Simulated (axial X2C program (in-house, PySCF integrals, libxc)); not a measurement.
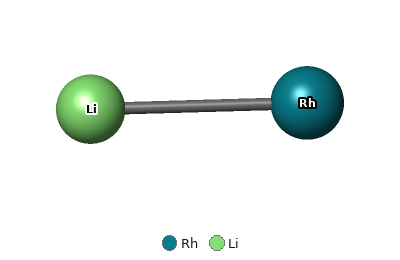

*The molecule at the reference distance of 2.284 Å.*

**Relativistic diatomic calculation, with input and output: RhLi⁻**

System: RhLi⁻, single determinant with M_S = 3/2 and |Λ| = 2 (not the lowest found).
Method: PBE0, spin-free X2C-1e, Rh dyall-acv3z, Li dyall-av3z (cores contracted) (axial X2C program (in-house, PySCF integrals, libxc)).

### Input file
```
{"zs": [45, 3], "q": -1, "bas": ["dyall-acv3z", "dyall-av3z"], "levels": ["PBE0", "HF", "TPSSh"], "cc": true, "r0": 2.58, "thr": -2.0, "nmax": 90, "npts": 10, "nst": 2, "ntry": 6}
```

The line is the task of a batch: nuclear charges, charge, bases, the levels to run, a first guess of the distance and further settings. This report covers PBE0 without spin-orbit coupling. The log is that of the reference distance 2.284 Å, started from orbitals converged before.

Launched within a batch (the task file carries these settings):
```bash
python <driver script> task.json out
```

### Output
```
spin-free X2C-1e  PBE0
basis functions 210  fitting functions 927  grid points 5086
iter        total energy     max residual
   1      -4790.876646090     9.55e-06
   2      -4790.876646122     5.80e-06
   3      -4790.876646140     5.42e-06
   4      -4790.876646144     2.17e-06
   5      -4790.876646145     1.17e-06
converged
one-electron -6676.21715285  Coulomb 1995.69895231  exact exchange -34.85137724  xc functional -106.78505588  nuclear repulsion 31.27798751
```

### The points of the curve

| R (Å) | E (hartree) | dipole (D; origin at the first atom, positive when the second is positive) | highest filled (eV) | lowest empty (eV) |
| --- | --- | --- | --- | --- |
| 2.078 | −4790.866622 | −17.02 | 0.51 | 0.93 |
| 2.147 | −4790.870871 | −16.11 | 0.52 | 1.07 |
| 2.216 | −4790.874169 | −15.19 | 0.53 | 1.14 |
| 2.284 | −4790.876646 | −14.37 | 0.54 | 1.17 |
| 2.364 | −4790.878650 | −13.60 | 0.54 | 1.20 |
| 2.444 | −4790.879898 | −12.98 | 0.53 | 1.22 |
| 2.547 | −4790.880591 | −12.36 | 0.52 | 1.24 |

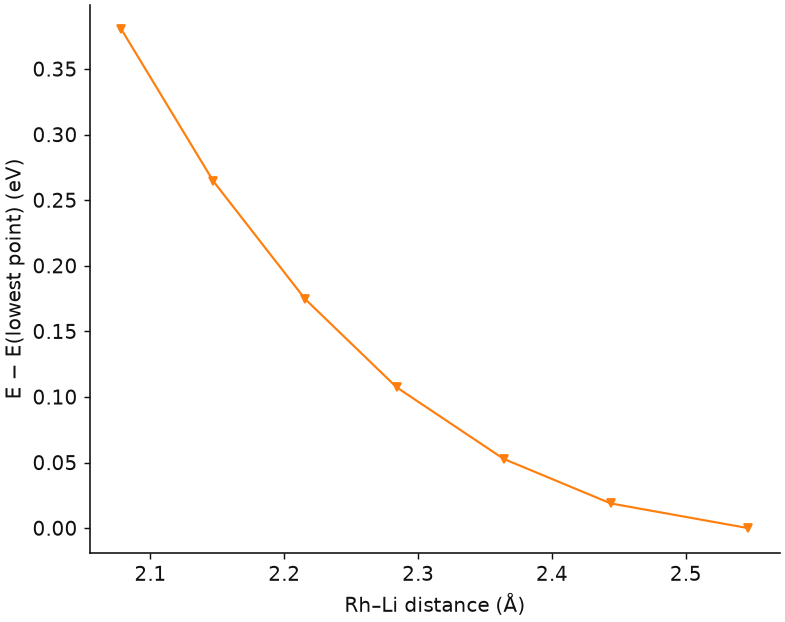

*Energy at 7 bond lengths, for one set of occupations held fixed; the line joins the points.*

The lowest point is at 2.55 Å, the end of the range, so no minimum is bracketed. The lowest point lies 1.23 eV below Rh⁻ + Li.

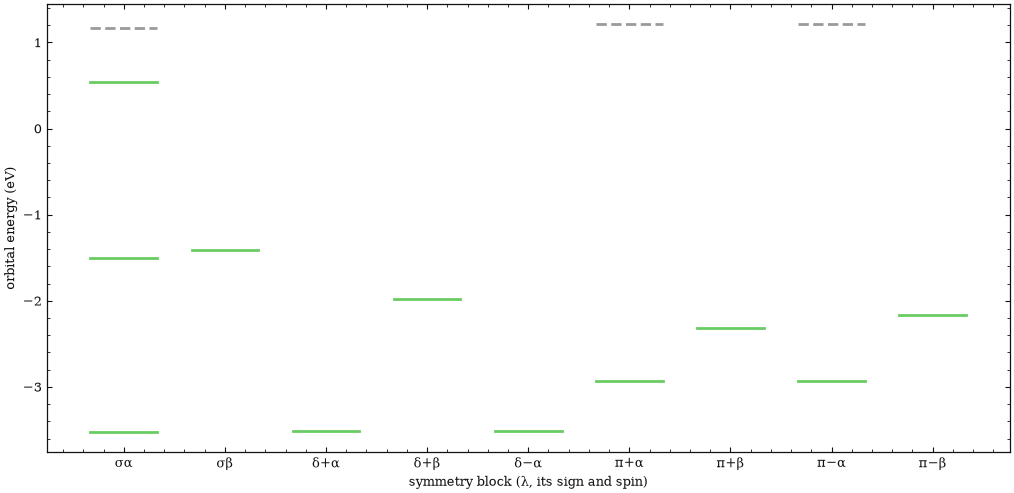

*Orbital energies near the frontier at 2.28 Å, filled (solid) and empty (dashed); a label such as π−α means λ = −1 and α spin.*

The highest filled orbital (σα; 49 % Li p, 26 % Li s) lies at 0.54 eV, the lowest empty one (σα; 86 % Li p, 8 % Li s) at 1.17 eV. A filled level above zero is held only by the finite basis .

### Summary

| quantity | value |
| --- | --- |
| outcome | converged; a filled level lies above zero |
| largest ⟨S²⟩ along the curve | 3.78 |
| hardware | 1 thread of Arm Neoverse V1, 24 GiB of memory available, shared host |
| wall time | 5.6 s |

### Remarks

The highest filled level (PBE0, up to 0.54 eV) lies above zero. That is common for anions, where the functional's self-interaction leaves the outer electrons unbound; only the finite basis holds them, so such levels depend on it. Limits: 7 of the 10 points asked for were kept.
